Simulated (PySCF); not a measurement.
**C$_{5}$H$_{10}$N$_{2}$Si$_{2}$: density, localisation and related maps**

```csv
atom,x (Å),y (Å),z (Å)
N,-1.3654,1.8463,-1.1779
Si,-1.1572,0.8888,0.2552
Si,-2.7364,-0.8432,0.1786
C,0.5744,0.1505,0.2081
C,1.2571,-0.2237,1.3718
C,2.5205,-0.8042,1.2633
N,3.1308,-1.0241,0.1015
C,2.4872,-0.6692,-1.0077
C,1.2197,-0.0872,-1.0120
H,-0.7603,2.6483,-1.3265
H,-2.3043,2.0499,-1.5028
H,-1.2861,1.6072,1.5699
H,-2.4948,-1.7014,-1.0225
H,-4.1319,-0.3031,0.1007
H,-2.6249,-1.6881,1.4080
H,0.8184,-0.0623,2.3610
H,3.0677,-1.1028,2.1655
H,3.0077,-0.8576,-1.9544
H,0.7376,0.1866,-1.9545
```

Geometry: PBE0-D3(BJ)/def2-SVP.

Computed with PBE0/pcSseg-1, SCF density, gas phase, non-relativistic in PySCF.

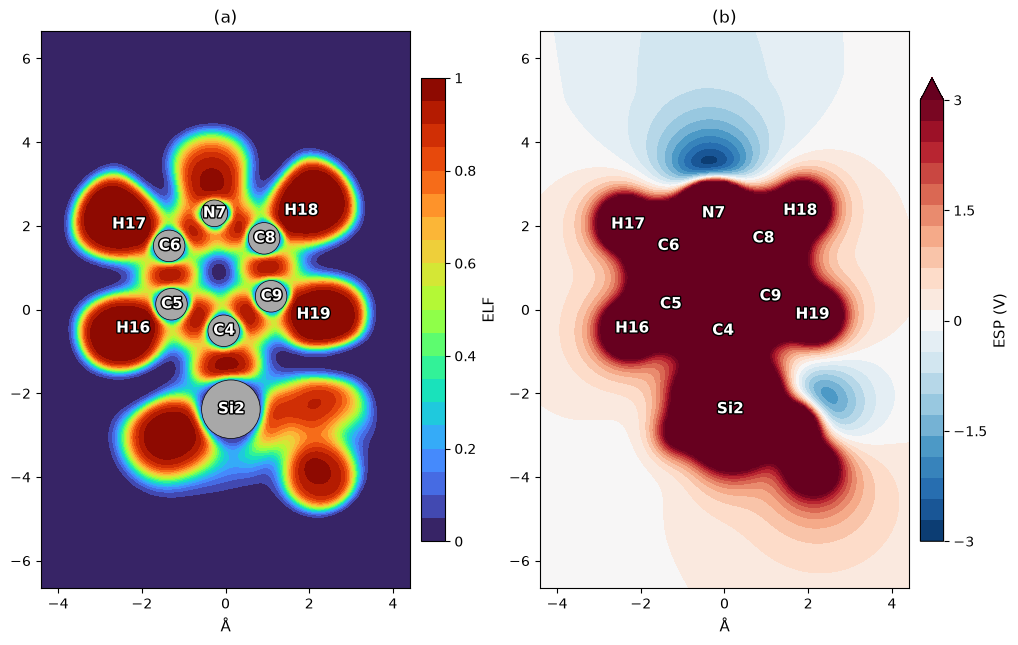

Figure 1. (a) electron localisation function; (b) molecular electrostatic potential on the plane of atoms C4, C5 and C6. Grey discs cover the atomic cores in the ELF map.

> Read the bonding off the picture.

The plane passes through Si, C, N and H nuclei.
C–N (1.33 Å): the ELF peaks at about 0.90 between the atoms; localised, covalent bonding.
C–C (1.39 Å): the ELF peaks at about 0.95 between the atoms (a covalent bond).
C–Si (1.88 Å): the ELF peaks at about 0.95 between the atoms: localised, covalent bonding.
C–H (1.09 Å): the ELF climbs to about 1 towards the hydrogen, as it does in any bond to H: a covalent bond by its length.
The ELF also peaks beside N1 and N7, away from the bonds: lone-pair regions.
In this plane, outside the dense part of the molecule, the potential is most negative (−2.8 V) near N7.

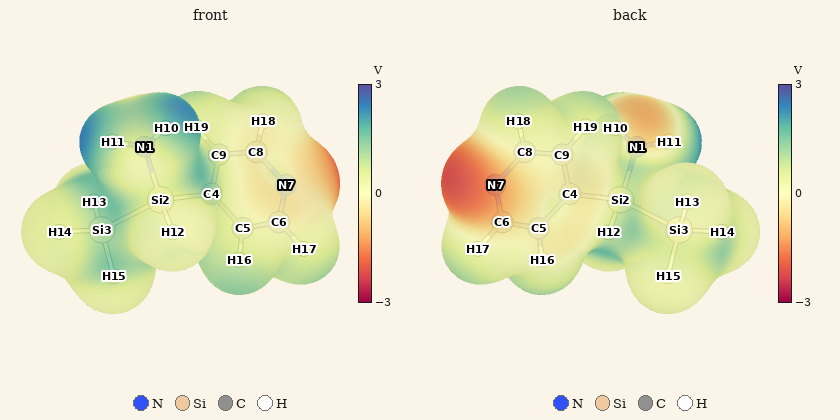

Figure 2. The electrostatic potential painted on the density surface at 0.004 e/bohr³, seen from the front and from behind; the colour scale runs from red (negative) to blue (positive).

> Where is the surface potential most negative and most positive?

The most negative region (about −2.2 V) lies over N7, the most positive (about +2.4 V) over H10 and H11. N7 is a likely acceptor of a hydrogen bond.

> What dipole moment does the calculation give?

Its dipole moment is 3.05 D.

Cost: the PBE0/pcSseg-1 NMR shielding run behind this (19 atoms in its input) took 90 s (wall time) on one thread of Arm Neoverse N1, with a peak memory of 1 GiB. The host was shared with other jobs, which can slow a run.
